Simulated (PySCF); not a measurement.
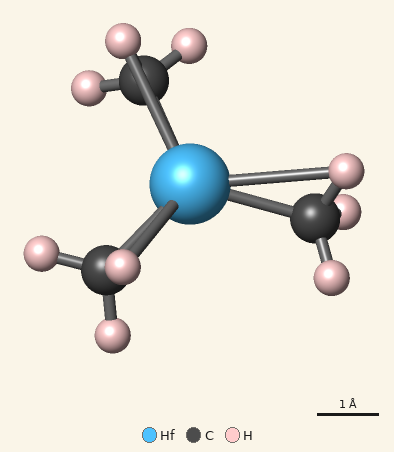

C$_{3}$H$_{9}$Hf (charge +1), before the relaxation. A ball-and-stick model, seen at a tilt.

The start is a saddle point found before, displaced along its imaginary mode.

The calculation used RKS PBE0, Hf def2-SVP with ECP60, C def2-SVP, H def2-SVP; non-relativistic Hamiltonian with scalar-relativistic core potentials; density fitting in PySCF 2.14.0.

Input
```
mol = gto.M(atom='''
Hf     0.00000    -0.00000     0.03609
C      2.16321    -0.02958    -0.15511
H      2.64881     0.65094    -0.90463
H      2.47475     0.38732     0.85347
H      2.61938    -1.03638    -0.25000
C     -1.05599     1.88818    -0.15511
H     -1.88813     1.96846    -0.90463
H     -1.57280     1.94953     0.85347
H     -0.41216     2.78664    -0.25000
C     -1.10722    -1.85860    -0.15511
H     -0.76068    -2.61940    -0.90463
H     -0.90194    -2.33685     0.85347
H     -2.20722    -1.75026    -0.25000''',
    basis={'Hf': 'def2-SVP', 'C': 'def2-SVP', 'H': 'def2-SVP'},
    ecp={'Hf': 'def2-SVP'},
    charge=1, spin=0)
mf = dft.RKS(mol, xc='PBE0')
mf.grids.atom_grid = (50, 194)  # f atoms: at least (60, 302), unpruned
mf = mf.density_fit()  # Hf def2-universal-JKFIT, C def2-universal-JKFIT, H def2-universal-JKFIT
mf.conv_tol = 1e-08; mf.max_cycle = 55
mf.kernel(dm0)
# quasi-Newton relaxation in Cartesian coordinates to a largest gradient under 0.00045 Eh/bohr, steps kept in the point group
```

Launched with:
```bash
OMP_NUM_THREADS=2 python run.py
```

Predict the outcome.

Answer. The largest moves after the best rigid fit, 0.95 Å, are those of H3, H7 and H11. Largest moves by element: H 0.95 Å, Hf 0.91 Å, C 0.29 Å. Near-neighbour distances that change, for instance: Hf1–H12 2.635 → 2.731 Å, Hf1–C10 2.172 → 2.139 Å, C10–H12 1.135 → 1.108 Å, C10–H11 1.123 → 1.104 Å. Among the angles between lasting bonds that change: C2–Hf1–C6 119.2° → 100.0°, Hf1–C10–H12 101.0° → 110.5°, Hf1–C10–H11 118.8° → 111.8°. After 28 geometry steps the energy has fallen by 62.5 kJ/mol. The largest force component goes from 0.58 to 0.0037 eV/Å. The forces were under the threshold at step 20 (counted from 0), but the run went on from there.

The structure at the end:

```xyz
13

Hf    0.0000    0.0000    0.9433
C     1.8916   -0.0169   -0.0549
H     1.7990    0.2775   -1.1154
H     2.5930    0.6893    0.4316
H     2.3322   -1.0315   -0.0200
C    -0.9311    1.6466   -0.0549
H    -1.1398    1.4192   -1.1154
H    -1.8934    1.9010    0.4316
H    -0.2728    2.5355   -0.0200
C    -0.9604   -1.6297   -0.0549
H    -0.6591   -1.6967   -1.1154
H    -0.6996   -2.5902    0.4316
H    -2.0594   -1.5040   -0.0200
```

After the run, drawn alike:

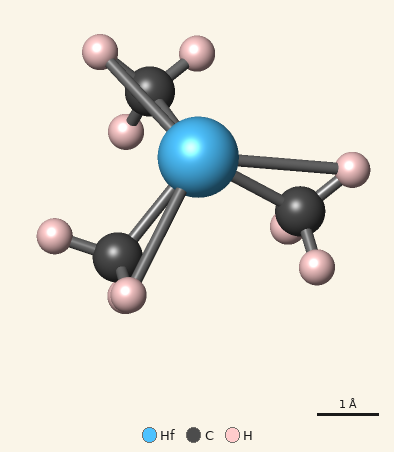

Cost: the PySCF run behind this (13 atoms in its input) took 2 min (wall time) on 2 threads of Arm Neoverse V2. The host was shared, so the time is rough.
